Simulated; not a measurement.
**Transmission past a defect: (4,0) BN nanotube, vacancy of one N**

What does the defect do to the conductance?

Method: DFT PBE, plane waves, PAW; relaxation of a wire's period, in the first sound run; inputs show where later runs differ.

## (1) The starting structure

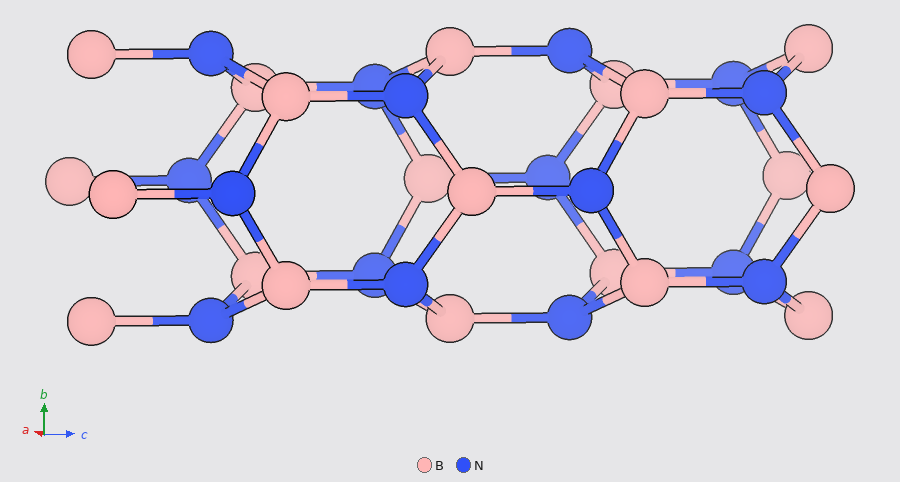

Start, viewed from the side, with the c axis across the page; boron pink, nitrogen blue. 1×1×2 cells are drawn. Some periodic images of atoms are drawn too.

The cell holds 16 atoms: 8 B and 8 N. Its edges and angles: a = 9.998 Å, b = 9.998 Å, c = 4.350 Å, α = 90.0°, β = 90.0°, γ = 90.0°. Vacuum lies along a and b. The structure's axis is c.

As a file:

```xyz
16
Lattice="9.9980 0.0000 0.0000 0.0000 9.9980 0.0000 0.0000 0.0000 4.3500" Properties=species:S:1:pos:R:3
B     3.4000    4.9989    0.0000
B     4.9989    6.5977    0.0000
B     4.9989    3.4000    0.0000
B     6.5977    4.9989    0.0000
N     3.4000    4.9989    1.4500
N     4.9989    6.5977    1.4500
N     4.9989    3.4000    1.4500
N     6.5977    4.9989    1.4500
B     3.8683    6.1294    2.1750
B     3.8683    3.8683    2.1750
B     6.1294    6.1294    2.1750
B     6.1294    3.8683    2.1750
N     3.8683    6.1294    3.6250
N     3.8683    3.8683    3.6250
N     6.1294    6.1294    3.6250
N     6.1294    3.8683    3.6250
```

## (2) Relaxing the period

Band widths follow the bond lengths, so the wire is relaxed first. The atoms and the third cell vector are free; the box across stays fixed as vacuum. A Fermi-Dirac smearing is set since the result may be a metal. The pressure printed is a third of the stress's trace over the whole box, vacuum included; only the stress along the axis is relaxed.

input.yaml reads:

```yaml
crystal:
  lattice:
    - [9.998, 0.0, 0.0]
    - [0.0, 9.998, 0.0]
    - [0.0, 0.0, 4.35]
  atoms:
    - { symbol: B, position: [0.340068014, 0.499985377, 0.0] }
    - { symbol: B, position: [0.499985377, 0.65990274, 0.0] }
    - { symbol: B, position: [0.499985377, 0.340068014, 0.0] }
    - { symbol: B, position: [0.65990274, 0.499985377, 0.0] }
    - { symbol: "N", position: [0.340068014, 0.499985377, 0.333333333] }
    - { symbol: "N", position: [0.499985377, 0.65990274, 0.333333333] }
    - { symbol: "N", position: [0.499985377, 0.340068014, 0.333333333] }
    - { symbol: "N", position: [0.65990274, 0.499985377, 0.333333333] }
    - { symbol: B, position: [0.386906725, 0.613064029, 0.5] }
    - { symbol: B, position: [0.386906725, 0.386906725, 0.5] }
    - { symbol: B, position: [0.613064029, 0.613064029, 0.5] }
    - { symbol: B, position: [0.613064029, 0.386906725, 0.5] }
    - { symbol: "N", position: [0.386906725, 0.613064029, 0.833333333] }
    - { symbol: "N", position: [0.386906725, 0.386906725, 0.833333333] }
    - { symbol: "N", position: [0.613064029, 0.613064029, 0.833333333] }
    - { symbol: "N", position: [0.613064029, 0.386906725, 0.833333333] }
kpoints:
  mp_grid: { grid: [1, 1, 19] }
scf:
  occupations: { method: fermi_dirac, width: 0.05 }
hamiltonian:
  xc: pbe
relax:
  cell: { fix: [a, b, alpha, beta, gamma] }
  max_steps: 60
```

The run is started by

```bash
dft run input.yaml --threads 4 --pin off --max-ram 16384MiB --backend cpu --events-out ev --progress --plain --runs-dir out
```

Numbers of over 12 decimals in the logs are rounded to 6 here.

Output:

```text
Engine: dft, aarch64-unknown-linux-gnu
Pseudopotentials: kind: paw
Pseudopotential: B, paw, valence charge 3, recommended cutoff 420 eV (normal), B.paw
Pseudopotential: N, paw, valence charge 5, recommended cutoff 420 eV (normal), N.paw
Functional definition: PBE
  parameter kappa = 0.804
  parameter beta = 0.066725
  exchange = pbe_x(kappa = kappa, mu = beta*pi^2/3)
  correlation = pbe_c(beta = beta)
Crystal: 16 atoms, lattice volume = 434.826 Å³
Basis set: ecut = 420 eV, 8499 PW (Γ), exchange–correlation on 144×144×60 points (8 copies of the dense FFT grid, shifted against one another)
Bands: 48, of which v1, the nominal top of the filled ones, is band 32 counted from 1 (31 counted from 0)
Symmetry: 8 space group operations
Space group: P4mm (ITA 99), of the structure as read, at distance tolerance 7.6e-5 Å
k-points: 10 of 19 (time reversal used)
Non-local potential: B, projectors of the file, l = 0: 2, l = 1: 2, l = 2: 1
Non-local potential: N, projectors of the file, l = 0: 2, l = 1: 2, l = 2: 1
PAW form: soft (Blöchl's): semilocal exchange-correlation on the pseudo side does not see the compensation charge
PAW one-centre angular grid: B, 110 points (default); XC on 64 Gauss nodes
PAW one-centre angular grid: N, 110 points (default); XC on 64 Gauss nodes
Initial density: superposition of atomic densities (neutral atoms: chi_scale 0, normalization atom), corrected by the library's trained network
Initial wavefunctions: pseudopotential atomic-orbital guess
Functional: x = pbe(κ = 0.804, μ = 0.219515), c = pbe(β = 0.066725)
SCF iter   1: F=—  HF=-4327.989546 eV  |F-HF|=—  |Δ(HF+E_count)|=         —  Δρ=7.89e-3  dr2=1.62e-1  ethr=1.77e-3  ⟨swp⟩=10.7  Hψ=3129  notcnv=0  defer=56
preconditioner: auto → Resta (q_TF=auto, 1.982 Å⁻¹)  ε∞=2.1  [insulator: Δε(μ)=1.440 eV  Ē_g=13.836 eV  σ=0.050 eV  W_gap=1.00  n_scr=54 (ndim 8)  ℏωp=14.2 eV  f_vac=0.642  D(μ)=0.00/eV (n_scr^D=0)  ε∞_Penn≈2.1  vacuum switching on, ρ_ref=1.4e-2 e/Å³]
SCF iter   2: F=—  HF=-4327.967031 eV  |F-HF|=—  |Δ(HF+E_count)|=   2.25e-2  Δρ=3.47e-3  dr2=2.31e-2  ethr=2.53e-4  ⟨swp⟩=3.1  Hψ=969  notcnv=0  defer=71
SCF iter   3: F=—  HF=-4327.967658 eV  |F-HF|=—  |Δ(HF+E_count)|=   6.27e-4  Δρ=1.39e-3  dr2=4.58e-3  ethr=3.60e-5  ⟨swp⟩=2.6  Hψ=782  notcnv=0  defer=71
SCF iter   4: F=—  HF=-4327.968549 eV  |F-HF|=—  |Δ(HF+E_count)|=   8.91e-4  Δρ=1.56e-4  dr2=8.94e-5  ethr=7.15e-6  ⟨swp⟩=3.5  Hψ=820  notcnv=0  defer=71
SCF iter   5: F=—  HF=-4327.968807 eV  |F-HF|=—  |Δ(HF+E_count)|=   2.57e-4  Δρ=4.66e-5  dr2=8.63e-6  ethr=1.40e-7  ⟨swp⟩=2.1  Hψ=788  notcnv=0  defer=71
SCF iter   6: F=—  HF=-4327.968811 eV  |F-HF|=—  |Δ(HF+E_count)|=   4.49e-6  Δρ=1.84e-5  dr2=1.49e-6  ethr=1.35e-8  ⟨swp⟩=2.0  Hψ=721  notcnv=0  defer=71
SCF iter   7: F=—  HF=-4327.968811 eV  |F-HF|=—  |Δ(HF+E_count)|=   1.79e-7  Δρ=6.03e-6  dr2=1.15e-7  ethr=2.33e-9  ⟨swp⟩=2.0  Hψ=703  notcnv=0  defer=71
SCF iter   8: F=-4327.968811 eV  HF=-4327.968811 eV  |F-HF|=2.78e-9  |Δ(HF+E_count)|=   7.61e-8  Δρ=1.04e-6  dr2=3.12e-9  ethr=1.56e-10  ⟨swp⟩=4.0  Hψ=1476  notcnv=0
SCF 1 converged in 8 iterations: F = -4327.968811 eV  dr2 = 3.12e-9
  greatest PAW one-centre occupation: 0.802 electrons in one spin orbital (limit 2), on the N atom at site 7 (counted from 0), in its partial waves of l = 0
relax step   1: F+E_penalty+E_count = -4327.96881105 eV  Δ(F+E_penalty+E_count) = +0.000e0 eV  max|allowed force component| = 4.552e0 eV/Å  Δτ_max = 0.0000 Å  P = +6.564 GPa  Ω = 434.826 Å³  fix = [a, b, alpha, beta, gamma]  reactions: a +10.074, b +10.074 GPa  (8 SCF iters, dr2 threshold 1.00e-7 eV, accepted)
Crystal: 16 atoms, lattice volume = 428.811 Å³
Basis set: ecut = 420 eV, 8315 PW (Γ), exchange–correlation on 144×144×60 points (8 copies of the dense FFT grid, shifted against one another)
Initial density: handed on by an earlier stage of this run
Initial wavefunctions: those handed on with the density
iter 1 solved again at ethr=3.05e-3 eV; its pass at ethr=3.10e-3 eV (dr2=1.95e0 eV) is discarded
SCF iter   1: F=—  HF=-4331.407024 eV  |F-HF|=—  |Δ(HF+E_count)|=         —  Δρ=1.83e-2  dr2=1.92e0  ethr=3.05e-3  ⟨swp⟩=2.4  Hψ=2237  notcnv=0
preconditioner: auto → Resta (q_TF=auto, 1.987 Å⁻¹)  ε∞=2.1  [insulator: Δε(μ)=1.792 eV  Ē_g=13.546 eV  σ=0.050 eV  W_gap=1.00  n_scr=54 (ndim 8)  ℏωp=14.3 eV  f_vac=0.624  D(μ)=0.00/eV (n_scr^D=0)  ε∞_Penn≈2.1  vacuum switching on, ρ_ref=1.3e-2 e/Å³]
SCF iter   2: F=—  HF=-4330.815896 eV  |F-HF|=—  |Δ(HF+E_count)|=   5.91e-1  Δρ=5.67e-3  dr2=7.56e-2  ethr=3.01e-3  ⟨swp⟩=3.2  Hψ=1017  notcnv=0
SCF iter   3: F=—  HF=-4330.803202 eV  |F-HF|=—  |Δ(HF+E_count)|=   1.27e-2  Δρ=1.95e-3  dr2=1.01e-2  ethr=1.18e-4  ⟨swp⟩=3.2  Hψ=958  notcnv=0  defer=9
SCF iter   4: F=—  HF=-4330.803080 eV  |F-HF|=—  |Δ(HF+E_count)|=   1.22e-4  Δρ=7.85e-4  dr2=1.49e-3  ethr=1.57e-5  ⟨swp⟩=2.6  Hψ=749  notcnv=0  defer=9
SCF iter   5: F=—  HF=-4330.803278 eV  |F-HF|=—  |Δ(HF+E_count)|=   1.97e-4  Δρ=1.18e-4  dr2=3.49e-5  ethr=2.33e-6  ⟨swp⟩=2.0  Hψ=773  notcnv=0  defer=9
SCF iter   6: F=—  HF=-4330.803298 eV  |F-HF|=—  |Δ(HF+E_count)|=   2.05e-5  Δρ=1.87e-5  dr2=2.46e-6  ethr=5.45e-8  ⟨swp⟩=2.0  Hψ=779  notcnv=0  defer=9
SCF iter   7: F=-4330.803298 eV  HF=-4330.803298 eV  |F-HF|=1.88e-8  |Δ(HF+E_count)|=   5.51e-7  Δρ=2.82e-6  dr2=2.26e-8  ethr=2.50e-9  ⟨swp⟩=5.0  Hψ=1613  notcnv=0
SCF 2 converged in 7 iterations: F = -4330.803298 eV  dr2 = 2.26e-8
  greatest PAW one-centre occupation: 0.795 electrons in one spin orbital (limit 2), on the N atom at site 5 (counted from 0), in its partial waves of l = 0
relax step   2: F+E_penalty+E_count = -4330.80329760 eV  Δ(F+E_penalty+E_count) = -2.834e0 eV  max|allowed force component| = 1.473e0 eV/Å  Δτ_max = 0.1238 Å  P = +2.083 GPa  Ω = 428.811 Å³  energy of the carried Pulay correction = +7.240e-3 eV  fix = [a, b, alpha, beta, gamma]  reactions: a +3.202, b +3.202 GPa  (7 SCF iters, dr2 threshold 1.60e-6 eV, accepted)
Crystal: 16 atoms, lattice volume = 426.959 Å³
Basis set: ecut = 420 eV, 8299 PW (Γ), exchange–correlation on 144×144×60 points (8 copies of the dense FFT grid, shifted against one another)
iter 1 solved again at ethr=6.34e-4 eV; its pass at ethr=3.10e-3 eV (dr2=4.05e-1 eV) is discarded
SCF iter   1: F=—  HF=-4331.281143 eV  |F-HF|=—  |Δ(HF+E_count)|=         —  Δρ=7.66e-3  dr2=4.03e-1  ethr=6.34e-4  ⟨swp⟩=3.0  Hψ=2041  notcnv=0
[...]
relax step   4: F+E_penalty+E_count = -4331.16248440 eV  Δ(F+E_penalty+E_count) = -9.100e-3 eV  max|allowed force component| = 9.697e-2 eV/Å  Δτ_max = 0.0072 Å  P = +0.045 GPa  Ω = 426.770 Å³  energy of the carried Pulay correction = +9.720e-3 eV  fix = [a, b, alpha, beta, gamma]  reactions: a +0.135, b +0.135 GPa  (4 SCF iters, dr2 threshold 1.60e-6 eV, accepted)
[...]
relax step   5: F+E_penalty+E_count = -4331.16316969 eV  Δ(F+E_penalty+E_count) = -6.853e-4 eV  max|allowed force component| = 8.866e-2 eV/Å  Δτ_max = 0.0034 Å  P = +0.082 GPa  Ω = 426.688 Å³  energy of the carried Pulay correction = +9.820e-3 eV  fix = [a, b, alpha, beta, gamma]  reactions: a +0.045, b +0.045 GPa  (5 SCF iters, dr2 threshold 5.88e-7 eV, accepted)
[...]
relax step   6: F+E_penalty+E_count = -4331.16412642 eV  Δ(F+E_penalty+E_count) = -9.567e-4 eV  max|allowed force component| = 1.394e-3 eV/Å  Δτ_max = 0.0017 Å  P = +0.003 GPa  Ω = 426.686 Å³  energy of the carried Pulay correction = +9.823e-3 eV  fix = [a, b, alpha, beta, gamma]  reactions: a +0.008, b +0.008 GPa  (4 SCF iters, dr2 threshold 4.91e-7 eV, accepted)
[...]
relax step   7: F+E_penalty+E_count = -4331.15583391 eV  Δ(F+E_penalty+E_count) = +8.293e-3 eV  max|allowed force component| = 1.278e-3 eV/Å  Δτ_max = 0.0000 Å  P = -0.016 GPa  Ω = 426.686 Å³  fix = [a, b, alpha, beta, gamma]  reactions: a +0.007, b +0.007 GPa  stress off target by 6.34e-2 GPa on what of the cell is left free  SCF on the basis re-selected at this cell (its energy is not comparable with the rows above)  (5 SCF iters)
[...]
relax step   8: F+E_penalty+E_count = -4331.15603089 eV  Δ(F+E_penalty+E_count) = -1.970e-4 eV  max|allowed force component| = 5.762e-4 eV/Å  Δτ_max = 0.0002 Å  P = +0.011 GPa  Ω = 426.538 Å³  energy of the carried Pulay correction = +1.767e-4 eV  fix = [a, b, alpha, beta, gamma]  reactions: a +0.005, b +0.005 GPa  (5 SCF iters, dr2 threshold 1.00e-8 eV, accepted)
iter 1 solved again at ethr=1.23e-7 eV; its pass at ethr=3.10e-3 eV (dr2=7.89e-5 eV) is discarded
SCF iter   1: F=—  HF=-4331.155470 eV  |F-HF|=—  |Δ(HF+E_count)|=         —  Δρ=2.08e-6  dr2=2.74e-9  ethr=1.23e-7  ⟨swp⟩=8.6  Hψ=5164  notcnv=0  defer=2
eigensolver tolerance schedule: the retry pair's looser diagonalisation over-reported the residual by 28834.88 of it (diagonalisation noise at an unbounded share of the residual, at the tolerance the schedule requests for it); recorded, not acted on — ethr = c·dr2/N_el stays at c = 1.0e-1
preconditioner: auto → Resta (q_TF=auto, 1.989 Å⁻¹)  ε∞=2.1  [insulator: Δε(μ)=1.832 eV  Ē_g=13.730 eV  σ=0.050 eV  W_gap=1.00  n_scr=62 (ndim 8)  ℏωp=14.4 eV  f_vac=0.626  D(μ)=0.00/eV (n_scr^D=0)  ε∞_Penn≈2.1  vacuum switching on, ρ_ref=1.4e-2 e/Å³]
SCF iter   2: F=—  HF=-4331.155833 eV  |F-HF|=—  |Δ(HF+E_count)|=   3.63e-4  Δρ=1.21e-6  dr2=1.30e-9  ethr=4.28e-12  ⟨swp⟩=4.0  Hψ=1423  notcnv=0  defer=1
SCF iter   3: F=—  HF=-4331.155833 eV  |F-HF|=—  |Δ(HF+E_count)|=   2.04e-9  Δρ=5.81e-7  dr2=1.97e-10  ethr=2.03e-12  ⟨swp⟩=2.2  Hψ=732  notcnv=0  defer=1
SCF iter   4: F=-4331.155833 eV  HF=-4331.155833 eV  |F-HF|=9.09e-11  |Δ(HF+E_count)|=  5.86e-10  Δρ=1.88e-7  dr2=2.59e-11  ethr=1.00e-12  ⟨swp⟩=4.0  Hψ=1477  notcnv=0
SCF 9 converged in 4 iterations: F = -4331.155833 eV  dr2 = 2.59e-11
relax step   9: F+E_penalty+E_count = -4331.15583257 eV  Δ(F+E_penalty+E_count) = +1.983e-4 eV  max|allowed force component| = 5.631e-4 eV/Å  Δτ_max = 0.0000 Å  P = +0.010 GPa  Ω = 426.538 Å³  fix = [a, b, alpha, beta, gamma]  reactions: a +0.005, b +0.005 GPa  stress off target by 2.08e-2 GPa on what of the cell is left free  SCF on the basis re-selected at this cell (its energy is not comparable with the rows above)  (4 SCF iters)
basis re-selected at this cell: Δ(F+E_penalty+E_count) = +1.983e-4 eV, ΔP = -0.000 GPa vs the last step (what re-selecting the basis moved, of the pressure what is left beyond the Pulay correction that the steps carried, after the strain that the cell walked since its last selection, with what the two solves' SCF thresholds leave and, on support functions, any second-order correction that the steps lacked; it is no m [...]
SCF converged after 4 iterations
Free energy (F): -4331.155833 eV
Harris-Foulkes:  -4331.155833 eV  (|F-HF|=9.09e-11)
Internal energy: -4331.155833 eV  (E = F + TS)
E sigma→0 (E₀):  -4331.155833 eV
Entropy (-TS):   -0.000000 eV (-0.000 meV/atom)
Fermi energy:    -1.732902 eV
--- Per-component energies (eV) ---
  E_band       = -614.065434
  E_kinetic    = 1455.944034
  E_local      = -12746.136315  (includes V_loc(G=0)·N_el)
  E_nonlocal   = 461.019775
  E_hartree    = 5653.400231
  E_xc         = -734.657777
  E_vxc        = -911.299048  (∫ρ·V_xc dr)
  E_paw        = -1652.361639  (= ΣΔE_a)
  E_vpaw       = -180.394859  (= ΣTr[D̂ρ^β])
  E_aug_tail   = 0.000797  (compensation charges beyond the density's cutoff)
  E_ewald      = 3231.635062
  E_smearing   = -0.000000  (= −TS)
  E_closure    = -0.000000  (closes the sum)
  Σ components = -4331.155833   (vs F -4331.155833, Δ=0.00e0)
--- Forces (eV/Å), atoms counted from 1 ---
  atom   1  B     -0.00050184     0.00000000    -0.00024093
  atom   2  B      0.00000000     0.00050184    -0.00024093
  atom   3  B      0.00000000    -0.00050184    -0.00024093
  atom   4  B      0.00050184     0.00000000    -0.00024093
  atom   5  N     -0.00021546    -0.00000000     0.00034116
  atom   6  N     -0.00000000     0.00021546     0.00034116
  atom   7  N     -0.00000000    -0.00021546     0.00034116
  atom   8  N      0.00021546    -0.00000000     0.00034116
  atom   9  B     -0.00027817     0.00027817    -0.00056267
  atom  10  B     -0.00027817    -0.00027817    -0.00056267
  atom  11  B      0.00027817     0.00027817    -0.00056267
  atom  12  B      0.00027817    -0.00027817    -0.00056267
  atom  13  N     -0.00016530     0.00016530     0.00046421
  atom  14  N     -0.00016530    -0.00016530     0.00046421
  atom  15  N      0.00016530     0.00016530     0.00046421
  atom  16  N      0.00016530    -0.00016530     0.00046421
  max |Σ_I F_I| component: 7.09e-6 eV/Å
--- Stress (GPa, compression-positive) ---
        0.005310       0.000000      -0.000000
        0.000000       0.005310      -0.000000
       -0.000000      -0.000000       0.020836
  P = ⅓ Tr σ = 0.0105 GPa (0.105 kbar)
--- Relaxed structure (7 steps of the walk, 7 accepted, 2 SCFs on fresh bases) ---
  F+E_penalty+E_count = -4331.15583257 eV   max|allowed force component| = 5.631e-4 eV/Å   (the final SCF, on the basis selected at the relaxed cell)
  cell:  # Å, volume = 426.5382 Å³
    - [9.998, 0.0, 0]
    - [0.0, 9.998, 0.0]
    - [0, 0.0, 4.267089]
  atoms:
    - { symbol: B, position: [0.337209, 0.499985, -0.000934364] }
    - { symbol: B, position: [0.499985, 0.662762, -0.000934364] }
    - { symbol: B, position: [0.499985, 0.337209, -0.000934364] }
    - { symbol: B, position: [0.662762, 0.499985, -0.000934364] }
    - { symbol: N, position: [0.321583, 0.499985, 0.334249] }
    - { symbol: N, position: [0.499985, 0.678388, 0.334249] }
    - { symbol: N, position: [0.499985, 0.321583, 0.334249] }
    - { symbol: N, position: [0.678388, 0.499985, 0.334249] }
    - { symbol: B, position: [0.384873, 0.615097, 0.499104] }
    - { symbol: B, position: [0.384873, 0.384873, 0.499104] }
    - { symbol: B, position: [0.615097, 0.615097, 0.499104] }
    - { symbol: B, position: [0.615097, 0.384873, 0.499104] }
    - { symbol: N, position: [0.373824, 0.626146, 0.834248] }
    - { symbol: N, position: [0.373824, 0.373824, 0.834248] }
    - { symbol: N, position: [0.626146, 0.626146, 0.834248] }
    - { symbol: N, position: [0.626146, 0.373824, 0.834248] }
```

Run time: 31 s. Hardware: 4 threads of Arm Neoverse V2, shared host; peak memory 0.79 GiB; 2 min of CPU time.

Step by step:

```csv
step,energy less that of the first step (eV),largest force component (eV/Å),pressure (GPa),volume (Å³)
1,0.0000,4.5516,6.56,434.83
2,-2.8345,1.4729,2.08,428.81
3,-3.1846,0.1611,0.39,426.96
4,-3.1937,0.0970,0.05,426.77
5,-3.1944,0.0887,0.08,426.69
6,-3.1953,0.0014,0.00,426.69
7*,-3.1870,0.0013,-0.02,426.69
8,-3.1872,0.0006,0.01,426.54
9*,-3.1870,0.0006,0.01,426.54
```

Relaxation steps marked * repeat the geometry before them on a plane-wave basis chosen anew for their cell, so energy and pressure can jump there.

The run keeps the 8 symmetry operations that it works with, so distortions that break them were not tested.

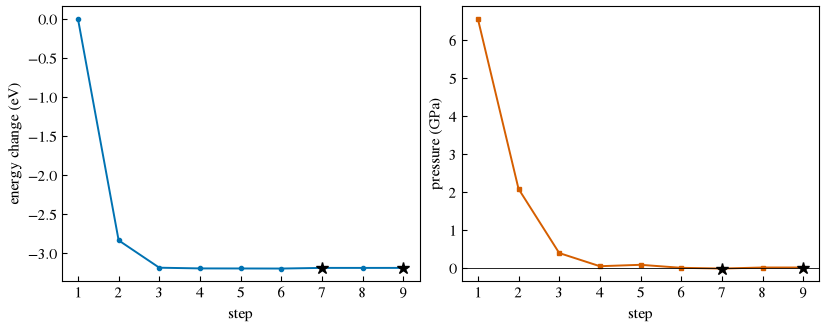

Energy and pressure along the relaxation. Stars mark steps on a basis chosen anew.

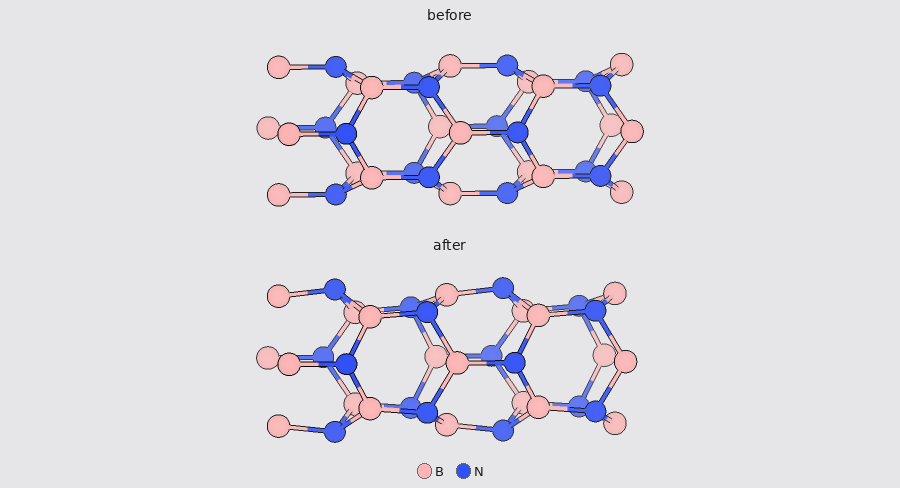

Before and after, at one scale.

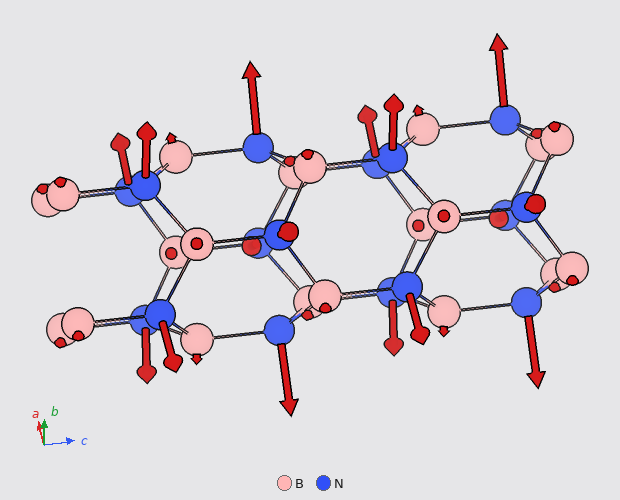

Displacements in the relaxation, exaggerated, measured against the changing cell; the longest in the cell stands for 0.19 Å. 1×1×2 cells are drawn. Some periodic images of atoms are drawn too.

```csv
cell as run,before,after,change
c (Å),4.350,4.267,-1.9 %
```

The atoms that moved most (Å, along periodic axes as changes of fractional coordinates times the final cell, across vacuum about the mean position):

```csv
atom,dx,dy,dz,length
N15,0.131,0.131,0.004,0.185
N13,-0.131,0.131,0.004,0.185
N16,0.131,-0.131,0.004,0.185
N14,-0.131,-0.131,0.004,0.185
N6,0.000,0.185,0.004,0.185
N8,0.185,0.000,0.004,0.185
N5,-0.185,0.000,0.004,0.185
N7,0.000,-0.185,0.004,0.185
```

The relaxed structure:

```xyz
16
Lattice="9.9980 0.0000 0.0000 0.0000 9.9980 0.0000 0.0000 0.0000 4.2671" Properties=species:S:1:pos:R:3
B     3.3714    4.9989   -0.0040
B     4.9989    6.6263   -0.0040
B     4.9989    3.3714   -0.0040
B     6.6263    4.9989   -0.0040
N     3.2152    4.9989    1.4263
N     4.9989    6.7825    1.4263
N     4.9989    3.2152    1.4263
N     6.7825    4.9989    1.4263
B     3.8480    6.1497    2.1297
B     3.8480    3.8480    2.1297
B     6.1497    6.1497    2.1297
B     6.1497    3.8480    2.1297
N     3.7375    6.2602    3.5598
N     3.7375    3.7375    3.5598
N     6.2602    6.2602    3.5598
N     6.2602    3.7375    3.5598
```

This step gave:

```yaml
cell_length_along_the_wire: 4.267 Å
```

The cell's length comes to 4.267 Å with spin left out.

(Continued in part 2 of 5.)

[Logs are printed without paths, hosts, clocks, repeated set-up lines and the standing remarks that a program may print on its own settings, such as how far it seeks lower states.]

[Hosts, paths, dates, database ids (printed as entryN), source tags and the programs' standing remarks are cut or masked in the printed files.]
